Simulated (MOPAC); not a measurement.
**Single-point calculation, with input and output: C2H8AlAs**

- system: C2H8AlAs, SMILES [CH3][Al]([CH3])[AsH2]
- method: PM6-DH2, closed shell, dispersion DH2, COSMO solvent ethanol (MOPAC 23.2.5)

The run did not end well. The geometry comes from this level: GFN2-xTB.

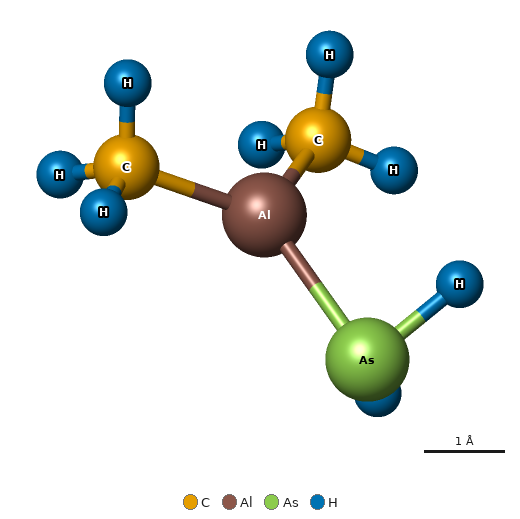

*The structure (ball-and-stick view, seen at a tilt). Sticks mark near contacts.*

Bond lengths as drawn: Al–As 2.43 Å, Al–C 2.00 Å, As–H 1.52 Å and C–H 1.10 Å.

### The input (calc.mop)
```
PM6-DH2 PL 1SCF ITRY=4 EPS=24.9 AUX(PRECISION=9) THREADS=1
C2H8AlAs
[CH3][Al]([CH3])[AsH2]
C     0.000000  0    0.000000  0    0.000000  0   0   0   0
Al    1.996882  1    0.000000  0    0.000000  0   1   0   0
C     1.998341  1  117.906710  1    0.000000  0   2   1   0
As    2.425772  1  122.715890  1 -179.904800  1   2   1   3
H     1.098364  1  112.772980  1 -179.382250  1   1   2   3
H     1.096079  1  106.452130  1 -123.850940  1   1   5   2
H     1.096169  1  105.672120  1  112.891810  1   1   6   5
H     1.097437  1  113.856020  1 -179.862260  1   3   2   1
H     1.096903  1  106.558580  1  123.850600  1   3   8   2
H     1.096979  1  105.565870  1 -113.049100  1   3   9   8
H     1.516440  1   83.337310  1  135.336260  1   4   2   1
H     1.516393  1   88.331270  1  -83.485840  1   4  11   2
```

Machine: 1 thread of Arm Neoverse N1, 16 GiB of memory available, shared host.

Run as:
```bash
mopac calc.mop
```

### Output
```
MOPAC v23.2.5
PM6-DH2 CALCULATION RESULTS

 *  PM6-DH2    - CORRECT DISPERSION AND HYDROGEN BOND TERMS USING PM6-DH2
 *  EPS=24.9   - USE COSMO IMPLICIT SOLVATION MODEL
 *  1SCF       - DO 1 SCF AND THEN STOP
 *  THREADS=1  - MULTI-THREADING NOT USED
 *  ITRY=      - DO A MAXIMUM OF     4 ITERATIONS FOR SCF
 *  AUX        - OUTPUT AUXILIARY INFORMATION
 *  PL         - MONITOR CONVERGENCE IN DENSITY MATRIX
PM6-DH2 PL 1SCF ITRY=4 EPS=24.9 AUX(PRECISION=9) THREADS=1
 C2H8AlAs
 [CH3][Al]([CH3])[AsH2]
  ATOM    CHEMICAL      BOND LENGTH      BOND ANGLE     TWIST ANGLE
 NUMBER    SYMBOL       (ANGSTROMS)      (DEGREES)       (DEGREES)
   (I)                     NA:I           NB:NA:I       NC:NB:NA:I       NA    NB    NC
     1       C          0.00000000       0.0000000       0.0000000        0     0     0
     2      Al          1.99688200  *    0.0000000       0.0000000        1     0     0
     3       C          1.99834100  *  117.9067100  *    0.0000000        2     1     0
     4      As          2.42577200  *  122.7158900  * -179.9048000  *     2     1     3
     5       H          1.09836400  *  112.7729800  * -179.3822500  *     1     2     3
     6       H          1.09607900  *  106.4521300  * -123.8509400  *     1     5     2
     7       H          1.09616900  *  105.6721200  *  112.8918100  *     1     6     5
     8       H          1.09743700  *  113.8560200  * -179.8622600  *     3     2     1
     9       H          1.09690300  *  106.5585800  *  123.8506000  *     3     8     2
    10       H          1.09697900  *  105.5658700  * -113.0491000  *     3     9     8
    11       H          1.51644000  *   83.3373100  *  135.3362600  *     4     2     1
    12       H          1.51639300  *   88.3312700  *  -83.4858400  *     4    11     2

          CARTESIAN COORDINATES

    NO.       ATOM           X           Y           Z

     1         C          0.0000      0.0000      0.0000
     2        Al          1.9969      0.0000      0.0000
     3         C          2.9322      1.7660      0.0000
     4        As          3.3079     -2.0409     -0.0034
     5         H         -0.4252     -1.0127      0.0109
     6         H         -0.4197      0.5223      0.8674
     7         H         -0.4190      0.5025     -0.8795
     8         H          4.0269      1.6884     -0.0024
     9         H          2.6636      2.3713      0.8744
    10         H          2.6597      2.3723     -0.8726
    11         H          4.1142     -1.3122     -1.0610
    12         H          4.1178     -1.3133      1.0521

           Empirical Formula: C2 H8 Al As  =    12 atoms

      MOLECULAR POINT GROUP   :   Cs

      RHF CALCULATION, NO. OF DOUBLY OCCUPIED LEVELS = 12

 ALL CONVERGERS ARE NOW FORCED ON
 SHIFT=10, PULAY ON, CAMP-KING ON
 AND ITERATION COUNTER RESET

 ITERATION   1 PLS= 0.100E+01 0.000E+00 ENERGY     4086.790687 DELTAE 3986.7906870
 ITERATION   2 PLS= 0.126E+01 0.000E+00 ENERGY       86.233294 DELTAE-4000.5573932
 ITERATION   3 PLS= 0.109E+00 0.000E+00 ENERGY       64.370451 DELTAE  -21.8628428

          """""""""""""UNABLE TO ACHIEVE SELF-CONSISTENCE

          DELTAE=  -0.2186E+02     DELTAP=   0.3864E-01

 -------------------------------------------------------------------------------
 PM6-DH2 PL 1SCF ITRY=4 EPS=24.9 AUX(PRECISION=9) THREADS=1
 C2H8AlAs
 [CH3][Al]([CH3])[AsH2]

     A FAILURE HAS OCCURRED, TREAT RESULTS WITH CAUTION!!
      ++++----**** FAILED TO ACHIEVE SCF. ****----++++

                              PM6-DH2 CALCULATION

 FOR SOME REASON THE SCF CALCULATION FAILED.

 THE RESULTS WOULD BE MEANINGLESS, SO WILL NOT BE PRINTED.
 TRY TO FIND THE REASON FOR THE FAILURE BY USING 'PL'.

 CHECK YOUR GEOMETRY AND ALSO TRY USING SHIFT OR PULAY.

 CLOSED-SHELL ORGANIC MOLECULES SHOULD HAVE GOOD SCF CONVERGENCE,
 CHECK THEIR TOTAL CHARGE WITH THE 'LEWIS' KEYWORD,
 AND CHECK THEIR PROTONATION WITH THE 'ADD-H' KEYWORD.

  ATOM    CHEMICAL      BOND LENGTH      BOND ANGLE     TWIST ANGLE
 NUMBER    SYMBOL       (ANGSTROMS)      (DEGREES)       (DEGREES)
   (I)                     NA:I           NB:NA:I       NC:NB:NA:I       NA    NB    NC
     1       C          0.00000000       0.0000000       0.0000000        0     0     0
     2      Al          1.99688200  *    0.0000000       0.0000000        1     0     0
     3       C          1.99834100  *  117.9067100  *    0.0000000        2     1     0
     4      As          2.42577200  *  122.7158900  * -179.9048000  *     2     1     3
     5       H          1.09836400  *  112.7729800  * -179.3822500  *     1     2     3
     6       H          1.09607900  *  106.4521300  * -123.8509400  *     1     5     2
     7       H          1.09616900  *  105.6721200  *  112.8918100  *     1     6     5
     8       H          1.09743700  *  113.8560200  * -179.8622600  *     3     2     1
     9       H          1.09690300  *  106.5585800  *  123.8506000  *     3     8     2
    10       H          1.09697900  *  105.5658700  * -113.0491000  *     3     9     8
    11       H          1.51644000  *   83.3373100  *  135.3362600  *     4     2     1
    12       H          1.51639300  *   88.3312700  *  -83.4858400  *     4    11     2

          THE SCF CALCULATION FAILED.

          UNABLE TO ACHIEVE SELF-CONSISTENCE

 *                                                                            *
 *     Error and normal termination messages reported in this calculation     *
 *                                                                            *
 * THE SCF CALCULATION FAILED.                                                *
 * UNABLE TO ACHIEVE SELF-CONSISTENCE                                         *
 * JOB ENDED NORMALLY                                                         *
 *                                                                            *

 TOTAL JOB TIME:             0.03 SECONDS

 == MOPAC DONE ==
```

### Outcome

| quantity | value |
| --- | --- |
| outcome | not converged |
| basis functions | 34 |
| peak memory | 0.073 GiB |

Some settings of this run were drawn to be unusual or wrong. The run did not converge. Its last values are not results. Notes on the run: THE SCF CALCULATION FAILED; UNABLE TO ACHIEVE SELF-CONSISTENCE; A FAILURE HAS OCCURRED, TREAT RESULTS WITH CAUTION!!.
